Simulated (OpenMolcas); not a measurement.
**A workflow on BCl (SMILES [B]Cl)**

Wanted: the energy (UHF/STO-3G), then the energy (CASSCF(2,2)/STO-3G), then the energy (CASPT2(2,2)/STO-3G), then a single-point energy (SC-NEVPT2(2,2)/STO-3G), then a single-point energy (MRCI(2,2)/STO-3G) of BCl. 

The calculation is run with OpenMolcas 26.06.

### 1 The structure to begin with

The species is BCl (2 atoms), meant as a singlet with charge 0. SMILES: `[B]Cl`. The B1–Cl2 distance was set to 2.577 Å, away from the relaxed value.

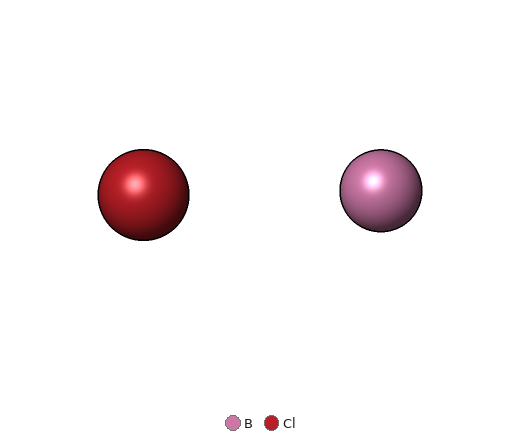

Viewed from a chosen angle; boron pink, chlorine red.

### 2 The energy at UHF/STO-3G (run 1)

File step1.inp:

```
* BCl Hartree-Fock

&GATEWAY
  BasLib=$CurrDir
  Coord
  2
  angstrom
  B        0.000000       0.000000      -0.928610
  Cl       0.000000       0.000000       1.648190
  Basis=STO-3G
  Group=NoSym

&SEWARD

&SCF
  UHF
  Scramble=0.25
  PrOrbitals=1 1
```

The basis set STO-3G is read from a file made from the Basis Set Exchange's data (not shown).

On the command line:

```
$ export MOLCAS_MEM=1860
$ pymolcas step1.inp > step1.log
```

Standard output:

```text
--- Start Module: gateway ---
[...]
--- Stop Module: gateway /rc=_RC_ALL_IS_WELL_ ---
--- Start Module: seward ---
[...]
      Basis functions           14
--- Stop Module: seward /rc=_RC_ALL_IS_WELL_ ---
--- Start Module: scf ---
[...]
       Convergence after  52 Iterations
[...]
::    Total SCF energy                               -478.7452457730
[...]
      Total spin, S                                     0.2671647415
[...]
      Total electronic charge=   22.000000
      Total            charge=   -0.000000
[...]
      Dipole Moment (debye):
      Origin of the operator (angstrom)=    0.0000    0.0000    1.0312
                   X= -1.0446E-03               Y= -3.4516E-02               Z= -4.6088E+00           Total=  4.6089E+00
      Quadrupole Moment (debye*angstrom):
[...]
--- Stop Module: scf /rc=_RC_ALL_IS_WELL_ ---
[...]
```

Run time: 2.5 s. Hardware: 1 thread of AMD EPYC 9R14 (Zen 4), shared host; peak memory 0.37 GiB.

### 3 The energy at CASSCF(2,2)/STO-3G (run 2)

File step2.inp:

```
* BCl CASSCF
>>> EXPORT MOLCAS_PRINT=2

&GATEWAY
  BASLIB=$CurrDir
  COORD
  2
  angstrom
  B        0.000000       0.000000      -0.928610
  Cl       0.000000       0.000000       1.648190
  BASIS=STO-3G
  GROUP=NoSym

&SEWARD

&RASSCF
  FILEORB=$CurrDir/step1.UnaOrb
  SPIN=1
  NACTEL=2 0 0
  INACTIVE=10
  RAS2=2
  ORBLISTING=Nothing
  ORBAPPEAR=Compact
```

The basis set STO-3G is read from a file made from the Basis Set Exchange's data (not shown).

On the command line:

```
$ export MOLCAS_MEM=1860
$ pymolcas step2.inp > step2.log
```

Standard output:

```text
--- Start Module: gateway ---
[...]
--- Stop Module: gateway /rc=_RC_ALL_IS_WELL_ ---
--- Start Module: seward ---
[...]
      Basis functions           14
--- Stop Module: seward /rc=_RC_ALL_IS_WELL_ ---
--- Start Module: rasscf ---
[...]
      Number of active orbitals                  2
[...]
      Spin quantum number                      0.0
[...]
      Active orbitals                            2
[...]
      Number of CSFs                             3
[...]
      Number of root(s) required                 1
[...]
      Convergence after 14 iterations
[...]
      printout of CI-coefficients larger than  0.05 for root  1
      energy=    -478.771287
      conf/sym  11     Coeff  Weight
             1  20   0.96820 0.93741
             3  02  -0.25017 0.06259
      Natural orbitals and occupation numbers for root  1
      sym 1:   1.874829   0.125171
      ************************************************************************************************************************
      *                                                    Final results                                                     *
[...]
::    RASSCF root number  1 Total energy:   -478.77128713
[...]
      Total electronic charge=   22.000000
      Total            charge=   -0.000000
[...]
      Dipole Moment (debye):
      Origin of the operator (angstrom)=    0.0000    0.0000    1.0312
                   X=  5.1855E-07               Y=  1.7441E-05               Z= -3.9450E+00           Total=  3.9450E+00
      Quadrupole Moment (debye*angstrom):
[...]
--- Stop Module: rasscf /rc=_RC_ALL_IS_WELL_ ---
[...]
```

Wall time 1.9 s (1 thread of AMD EPYC 9R14 (Zen 4), shared host); peak memory 0.37 GiB.

### 4 The energy at CASPT2(2,2)/STO-3G (run 3)

File step3.input:

```
* BCl CASPT2

&GATEWAY
 BasLib=$CurrDir
 Coord
 2
 angstrom
 B        0.000000       0.000000      -0.928610
 Cl       0.000000       0.000000       1.648190
 Basis=STO-3G
 Group=NoSym

&SEWARD

&RASSCF
 FileOrb=$CurrDir/step2.RasOrb
 Spin=1
 Nactel=2 0 0
 Inactive=10
 Ras2=2
 OrbListing=Nothing
 OrbAppear=Compact

&CASPT2
 Imaginary=0.1
 Frozen=6
```

The basis set STO-3G is read from a file made from the Basis Set Exchange's data (not shown).

On the command line:

```
$ export MOLCAS_MEM=1860
$ pymolcas step3.input > step3.log
```

Standard output:

```text
--- Start Module: gateway ---
[...]
--- Stop Module: gateway /rc=_RC_ALL_IS_WELL_ ---
[...]
      Basis functions           14
[...]
--- Start Module: rasscf ---
[...]
      Number of active orbitals                  2
[...]
      Spin quantum number                      0.0
[...]
      Active orbitals                            2
[...]
      Number of CSFs                             3
[...]
      Number of root(s) required                 1
[...]
      Convergence after  4 iterations
[...]
      printout of CI-coefficients larger than  0.05 for root  1
      energy=    -478.771287
      conf/sym  11     Coeff  Weight
             1  20   0.96820 0.93741
             3  02  -0.25017 0.06259
      Natural orbitals and occupation numbers for root  1
      sym 1:   1.874829   0.125171
      ************************************************************************************************************************
      *                                                    Final results                                                     *
[...]
::    RASSCF root number  1 Total energy:   -478.77128713
[...]
      Total electronic charge=   22.000000
      Total            charge=   -0.000000
[...]
      Dipole Moment (debye):
      Origin of the operator (angstrom)=    0.0000    0.0000    1.0312
                   X=  1.4466E-08               Y=  4.7021E-07               Z= -3.9451E+00           Total=  3.9451E+00
      Quadrupole Moment (debye*angstrom):
[...]
--- Stop Module: rasscf /rc=_RC_ALL_IS_WELL_ ---
--- Start Module: caspt2 ---
[...]
 ###    WARNING: User changed nr of frozen orbitals.                         ###
 ###############################################################################
[...]
      E2 (Variational):          -0.0229671971
      Total energy:            -478.7942543307
[...]
      Reference weight:           0.98263
[...]
::    CASPT2 Root  1     Total energy:   -478.79425433
[...]
--- Stop Module: caspt2 /rc=_RC_ALL_IS_WELL_ ---
[...]
```

It took 1.8 s on 1 thread of AMD EPYC 9R14 (Zen 4), shared host; peak memory 0.37 GiB.

### 5 A single-point energy at SC-NEVPT2(2,2)/STO-3G (run 4)

File step4.inp:

```
&GATEWAY
 BASLIB=$CurrDir
 COORD
 2
 angstrom
 B        0.000000       0.000000      -0.928610
 Cl       0.000000       0.000000       1.648190
 BASIS=STO-3G
 GROUP=NoSym

&SEWARD

&RASSCF
 FILEORB=$CurrDir/step2.RasOrb
 SPIN=1
 NACTEL=2 0 0
 INACTIVE=10
 RAS2=2
 ORBLISTING=Nothing
 ORBAPPEAR=Compact

&CASPT2
 SC-NEVPT2
 FROZEN=6
```

The basis set STO-3G is read from a file made from the Basis Set Exchange's data (not shown).

On the command line:

```
$ export MOLCAS_MEM=1860
$ pymolcas step4.inp > step4.log
```

Standard output:

```text
--- Start Module: gateway ---
[...]
--- Stop Module: gateway /rc=_RC_ALL_IS_WELL_ ---
[...]
      Basis functions           14
[...]
--- Start Module: rasscf ---
[...]
      Number of active orbitals                  2
[...]
      Spin quantum number                      0.0
[...]
      Active orbitals                            2
[...]
      Number of CSFs                             3
[...]
      Number of root(s) required                 1
[...]
      Convergence after  4 iterations
[...]
      printout of CI-coefficients larger than  0.05 for root  1
      energy=    -478.771287
      conf/sym  11     Coeff  Weight
             1  20   0.96820 0.93741
             3  02  -0.25017 0.06259
      Natural orbitals and occupation numbers for root  1
      sym 1:   1.874829   0.125171
      ************************************************************************************************************************
      *                                                    Final results                                                     *
[...]
::    RASSCF root number  1 Total energy:   -478.77128713
[...]
      Total electronic charge=   22.000000
      Total            charge=   -0.000000
[...]
      Dipole Moment (debye):
      Origin of the operator (angstrom)=    0.0000    0.0000    1.0312
                   X=  1.4466E-08               Y=  4.7021E-07               Z= -3.9451E+00           Total=  3.9451E+00
      Quadrupole Moment (debye*angstrom):
[...]
--- Stop Module: rasscf /rc=_RC_ALL_IS_WELL_ ---
--- Start Module: caspt2 ---
[...]
 ###    WARNING: User changed nr of frozen orbitals.                         ###
 ###############################################################################
[...]
      E2 (Variational):          -0.0221674748
[...]
      E2 (Variational):          -0.0221402549
      Total energy:            -478.7934273884
[...]
      Reference weight:           0.98339
[...]
::    SC-NEVPT2 Root  1     Total energy:   -478.79342739
[...]
--- Stop Module: caspt2 /rc=_RC_ALL_IS_WELL_ ---
[...]
```

Run time: 1.7 s. Hardware: 1 thread of AMD EPYC 9R14 (Zen 4), shared host; peak memory 0.37 GiB.

### 6 A single-point energy at MRCI(2,2)/STO-3G (run 5)

File step5.input:

```
* BCl MRCI

&GATEWAY
  BasLib=$CurrDir
  Coord
  2
  angstrom
  B        0.000000       0.000000      -0.928610
  Cl       0.000000       0.000000       1.648190
  Basis=STO-3G
  Group=NoSym

&SEWARD

&RASSCF
  FileOrb=$CurrDir/step2.RasOrb
  Spin=1
  Nactel=2 0 0
  Inactive=10
  Ras2=2
  OrbListing=Nothing
  OrbAppear=Compact

&MOTRA
  LumOrb
  Frozen=6

&GUGA
  Electrons=10
  Spin=1
  Inactive=4
  Active=2
  CIAll=1

&MRCI
  SDCI
```

The basis set STO-3G is read from a file made from the Basis Set Exchange's data (not shown).

On the command line:

```
$ export MOLCAS_MEM=1860
$ pymolcas step5.input > step5.log
```

Standard output:

```text
--- Start Module: gateway ---
[...]
--- Stop Module: gateway /rc=_RC_ALL_IS_WELL_ ---
[...]
      Basis functions           14
[...]
      Number of active orbitals                  2
[...]
      Spin quantum number                      0.0
[...]
      Active orbitals                            2
[...]
      Number of CSFs                             3
[...]
      Number of root(s) required                 1
[...]
      Convergence after  4 iterations
[...]
      printout of CI-coefficients larger than  0.05 for root  1
      energy=    -478.771287
      conf/sym  11     Coeff  Weight
             1  20   0.96820 0.93741
             3  02  -0.25017 0.06259
      Natural orbitals and occupation numbers for root  1
      sym 1:   1.874829   0.125171
      ************************************************************************************************************************
      *                                                    Final results                                                     *
[...]
::    RASSCF root number  1 Total energy:   -478.77128713
[...]
      Dipole Moment (debye):
      Origin of the operator (angstrom)=    0.0000    0.0000    1.0312
                   X=  1.4466E-08               Y=  4.7021E-07               Z= -3.9451E+00           Total=  3.9451E+00
      Quadrupole Moment (debye*angstrom):
[...]
      *** WARNING: Default frozen orbitals is overwritten by user input.
      *** Default values:   6
[...]
--- Start Module: guga ---
[...]
--- Stop Module: guga /rc=_RC_ALL_IS_WELL_ ---
--- Start Module: mrci ---
[...]
       (But an ACPF correction will be computed)
       USE THE DEFAULT ACPF G-VALUE GFAC=  0.20000000000000001
[...]
                      CI ENERGY:  -478.82057545
[...]
                ACPF CORRECTION:    -0.00385961
[...]
      Total electronic charge=   22.000000
      Total            charge=   -0.000000
[...]
     ACPF CORRECTION:     -0.00385961
[...]
  CI State   1     Total energy:   -478.82057545     QDav:     -0.00492084     QACPF:     -0.00385961
[...]
--- Stop Module: mrci /rc=_RC_ALL_IS_WELL_ ---
[...]
```

Run time: 1.8 s. Hardware: 1 thread of AMD EPYC 9R14 (Zen 4), shared host; peak memory 0.37 GiB.

### 7 Summary of results

```
                                                    quantity          value
                             run 1, UHF/STO-3G: total energy  -478.74525 Eh
                            run 1, UHF/STO-3G: dipole moment         4.61 D
                              run 1, UHF/STO-3G: HOMO energy       -7.27 eV
                              run 1, UHF/STO-3G: LUMO energy        4.01 eV
                            run 1, UHF/STO-3G: HOMO–LUMO gap       11.28 eV
                                     run 1, UHF/STO-3G: ⟨S²⟩          0.339
                     run 2, CASSCF(2,2)/STO-3G: total energy  -478.77129 Eh
   run 2, CASSCF(2,2)/STO-3G: dipole moment (CASSCF density)         3.95 D
                     run 3, CASPT2(2,2)/STO-3G: total energy  -478.79425 Eh
   run 3, CASPT2(2,2)/STO-3G: dipole moment (CASSCF density)         3.95 D
                  run 4, SC-NEVPT2(2,2)/STO-3G: total energy  -478.79343 Eh
run 4, SC-NEVPT2(2,2)/STO-3G: dipole moment (CASSCF density)         3.95 D
                       run 5, MRCI(2,2)/STO-3G: total energy  -478.82058 Eh
     run 5, MRCI(2,2)/STO-3G: dipole moment (CASSCF density)         3.95 D
```

In words: ⟨S²⟩ (run 1, UHF/STO-3G) is 0.34 where a pure singlet has 0.00: the reference is spin-contaminated.
